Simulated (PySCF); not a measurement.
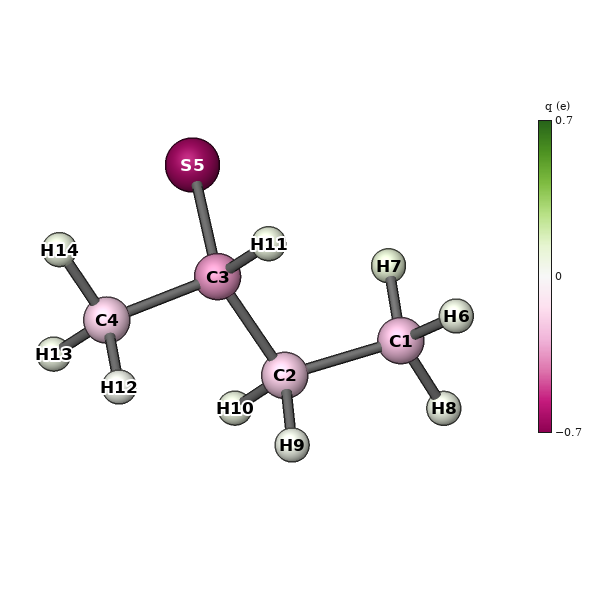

Atoms are coloured by their Mulliken charges. The species has charge −1 and is a spin singlet. The computed structure is the end point of a PBE0-D3(BJ)/def2-SVP optimisation. No frequency run is at hand to confirm it as a minimum. Properties computed with PBE0/pcSseg-1, gas phase (PySCF 2.14.0).

List the Mulliken charges.

| atom | value (e) |
| --- | --- |
| C1 | −0.25 |
| C2 | −0.20 |
| C3 | −0.35 |
| C4 | −0.19 |
| S5 | −0.65 |
| H6 | 0.07 |
| H7 | 0.11 |
| H8 | 0.06 |
| H9 | 0.05 |
| H10 | 0.08 |
| H11 | 0.08 |
| H12 | 0.04 |
| H13 | 0.07 |
| H14 | 0.09 |

Mulliken values depend strongly on the basis set and can even reverse the polarity of a bond.

Cost: the PBE0/pcSseg-1 NMR shielding run behind this (14 atoms in its input) took 11 s on one thread of Arm Neoverse V1, with a peak memory of 0.72 GiB. The host was shared with other jobs, which can slow a run.
